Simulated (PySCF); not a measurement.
**doublet [CClF3]+ at 5 levels**

We compute a comparison of 5 runs (U-r2SCAN/def2-SVPD, U-revPBE/def2-SVPD, UBLYP/def2-SVPD, UPBE/def2-SVPD, UTPSS/def2-SVPD) of doublet [CClF3]+. 

The results are computed with PySCF 2.14.0.

3 further runs of the same task are left out: 3 set aside as unsound or not needed. Runs told in other sessions of the task aren't counted.

### 1 Starting point

[CClF3]+: 5 atoms, total charge +1, spin state doublet. As SMILES of the parent species, `FC(F)(F)Cl`. The shape is that of a PBE0-D4/def2-TZVP optimisation. That shape belongs to the parent species and isn't relaxed for this state.

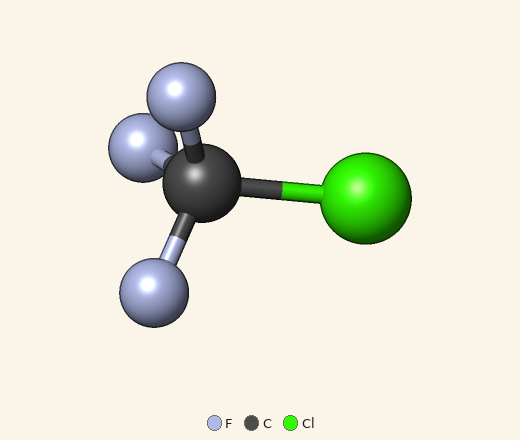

The structure, seen from a chosen angle (fluorine light blue, carbon dark grey, chlorine green).

### 2 A single-point energy at U-r2SCAN/def2-SVPD (run 1)

input.py

```python
from pyscf import gto, dft

molecule = gto.M(
    atom='''
F        0.213700       0.019100       1.326100
C       -0.002200      -0.082500       0.026100
F       -1.249600      -0.474600      -0.167100
F        0.811700      -0.999000      -0.468500
Cl       0.276300       1.463300      -0.758000
''',
    max_memory=1860,
    charge=1,
    basis='def2-svpd',
    verbose=4,
    spin=1,
)

mf = dft.UKS(molecule, xc='r2scan')
mf.conv_tol = 1e-10
mf.grids.level = 5
mf.kernel()
if not mf.converged:
    mf = mf.newton().run(mf.mo_coeff, mf.mo_occ)

e_tot = mf.e_tot
print('Final energy', e_tot)
```

Command:

```sh
$ OMP_NUM_THREADS=1 python input.py
```

Log:

```text
PySCF version 2.14.0

[INPUT] num. atoms = 5
[INPUT] num. electrons = 49
[INPUT] charge = 1
[INPUT] spin (= nelec alpha-beta = 2S) = 1
[INPUT] symmetry False subgroup None
[INPUT] Mole.unit = angstrom
[INPUT] Symbol           X                Y                Z      unit          X                Y                Z       unit  Magmom
[INPUT]  1 F      0.213700000000   0.019100000000   1.326100000000 AA    0.403834472820   0.036093768979   2.505965813786 Bohr   0.0
[INPUT]  2 C     -0.002200000000  -0.082500000000   0.026100000000 AA   -0.004157397474  -0.155902405277   0.049321851851 Bohr   0.0
[INPUT]  3 F     -1.249600000000  -0.474600000000  -0.167100000000 AA   -2.361401765257  -0.896864018719  -0.315773235415 Bohr   0.0
[INPUT]  4 F      0.811700000000  -0.999000000000  -0.468500000000 AA    1.533890695309  -1.887836398440  -0.885336689359 Bohr   0.0
[INPUT]  5 Cl     0.276300000000   1.463300000000  -0.758000000000 AA    0.522131328217   2.765236238076  -1.432412402420 Bohr   0.0

[... 43 lines left out ...]
WARN: beta  nocc = 24  HOMO -0.349678095533506 >= LUMO -0.349677075708194
[... 150 lines left out ...]
converged SCF energy = -796.813307830711  <S^2> = 0.75388852  2S+1 = 2.0038848
Final energy -796.8133078307113
```

Wall time 4.7 min (1 thread of Arm Neoverse V1, shared host); peak memory 0.69 GiB.

### 3 A single-point energy at U-revPBE/def2-SVPD (run 2)

run.py

```python
from pyscf import gto, dft

mol = gto.M(
    atom='''
F      0.213700     0.019100     1.326100
C     -0.002200    -0.082500     0.026100
F     -1.249600    -0.474600    -0.167100
F      0.811700    -0.999000    -0.468500
Cl     0.276300     1.463300    -0.758000
''',
    basis='def2-svpd',
    spin=1,
    charge=1,
    verbose=4,
    max_memory=1860,
)

myscf = dft.UKS(mol, xc='revpbe')
myscf.grids.level = 5
myscf.conv_tol = 1e-10
myscf.kernel()
if not myscf.converged:
    myscf = myscf.newton().run(myscf.mo_coeff, myscf.mo_occ)

etot = myscf.e_tot
print('E(%s) = %.9f' % ('REVPBE', etot))
```

Command:

```sh
$ OMP_NUM_THREADS=1 python run.py
```

Log:

```text
PySCF version 2.14.0

[INPUT] num. atoms = 5
[INPUT] num. electrons = 49
[INPUT] charge = 1
[INPUT] spin (= nelec alpha-beta = 2S) = 1
[INPUT] symmetry False subgroup None
[INPUT] Mole.unit = angstrom
[INPUT] Symbol           X                Y                Z      unit          X                Y                Z       unit  Magmom
[INPUT]  1 F      0.213700000000   0.019100000000   1.326100000000 AA    0.403834472820   0.036093768979   2.505965813786 Bohr   0.0
[INPUT]  2 C     -0.002200000000  -0.082500000000   0.026100000000 AA   -0.004157397474  -0.155902405277   0.049321851851 Bohr   0.0
[INPUT]  3 F     -1.249600000000  -0.474600000000  -0.167100000000 AA   -2.361401765257  -0.896864018719  -0.315773235415 Bohr   0.0
[INPUT]  4 F      0.811700000000  -0.999000000000  -0.468500000000 AA    1.533890695309  -1.887836398440  -0.885336689359 Bohr   0.0
[INPUT]  5 Cl     0.276300000000   1.463300000000  -0.758000000000 AA    0.522131328217   2.765236238076  -1.432412402420 Bohr   0.0

[... 42 lines left out ...]
WARN: beta  nocc = 24  HOMO -0.334390298918592 >= LUMO -0.334389018576409
[... 5 lines left out ...]
WARN: HOMO -0.558834288787994 >= LUMO -0.557969441533275
[... 110 lines left out ...]
converged SCF energy = -796.80604208721  <S^2> = 0.75190797  2S+1 = 2.0019071
E(REVPBE) = -796.806042087
```

It took 93 s on 1 thread of Arm Neoverse V1, shared host; peak memory 0.65 GiB.

Run 3 isn't shown in full; the table further down has it.

### 4 A single-point energy at UPBE/def2-SVPD (run 4)

run.py

```python
from pyscf import gto, dft

system = gto.Mole()
system.atom = '''
F      0.403834     0.036094     2.505966
C     -0.004157    -0.155902     0.049322
F     -2.361402    -0.896864    -0.315773
F      1.533891    -1.887836    -0.885337
Cl     0.522131     2.765236    -1.432412
'''
system.verbose = 3
system.charge = 1
system.unit = 'bohr'
system.basis = 'def2-svpd'
system.spin = 1
system.max_memory = 1860
system.build()

mf = dft.UKS(system, xc='pbe')
mf.grids.level = 5
mf.conv_tol = 1e-10
mf.kernel()
if not mf.converged:
    mf = mf.newton().run(mf.mo_coeff, mf.mo_occ)

etot = mf.e_tot
print('E = %.10f Eh' % etot)
```

Command:

```sh
$ OMP_NUM_THREADS=1 python run.py
```

Log:

```text
WARN: HOMO -0.562165698217258 >= LUMO -0.56129402595948

converged SCF energy = -796.493071990314  <S^2> = 0.75177306  2S+1 = 2.0017723
E = -796.4930719903 Eh
```

It took 83 s on 1 thread of Arm Neoverse V1, shared host; peak memory 0.65 GiB.

### 5 A single-point energy at UTPSS/def2-SVPD (run 5)

input.py

```python
from pyscf import gto, dft

system = gto.M(
    atom='''
F      0.403834     0.036094     2.505966
C     -0.004157    -0.155902     0.049322
F     -2.361402    -0.896864    -0.315773
F      1.533891    -1.887836    -0.885337
Cl     0.522131     2.765236    -1.432412
''',
    spin=1,
    verbose=3,
    charge=1,
    basis='def2-svpd',
    unit='bohr',
    max_memory=1860,
)

calc0 = dft.UKS(system)
calc0.xc = 'tpss'
calc0.grids.level = 5
calc0.conv_tol = 1e-10
calc0.kernel()
if not calc0.converged:
    calc0 = calc0.newton().run(calc0.mo_coeff, calc0.mo_occ)

e_tot = calc0.e_tot
print(f'total energy: {e_tot:.8f} hartree')
```

Command:

```sh
$ OMP_NUM_THREADS=1 python input.py
```

Log:

```text
WARN: HOMO -0.34164712938564 >= LUMO -0.341647129385639

WARN: HOMO -0.562896801443089 >= LUMO -0.562057467932199

converged SCF energy = -797.037148481146  <S^2> = 0.75237872  2S+1 = 2.0023773
total energy: -797.03714848 hartree
```

Run time: 6.4 min. Hardware: 1 thread of Arm Neoverse V1, shared host; peak memory 0.69 GiB.

### 6 All runs side by side

```tsv
run	level	energy (Eh)	HOMO energy (eV)	LUMO energy (eV)	⟨S²⟩	wall time
1	U-r2SCAN/def2-SVPD	-796.813308	-17.17	-16.54	0.754	4.7 min
2	U-revPBE/def2-SVPD	-796.806042	-16.56	-16.46	0.752	93 s
3	UBLYP/def2-SVPD	-796.965234	-16.50	-16.47	0.752	1.7 min
4	UPBE/def2-SVPD	-796.493072	-16.61	-16.55	0.752	83 s
5	UTPSS/def2-SVPD	-797.037148	-16.80	-16.53	0.752	6.4 min
```

### 7 Outcome

| quantity | value |
| --- | --- |
| run 5: total energy | -797.03715 Eh |
| run 5: HOMO energy (highest over α and β) | -16.80 eV |
| run 5: LUMO energy (lowest over α and β) | -16.53 eV |
| run 5: ⟨S²⟩ | 0.752 |

**Reading.** Totals of different functionals can't be ranked against each other. All runs together took 16 min, the longest 6.4 min.
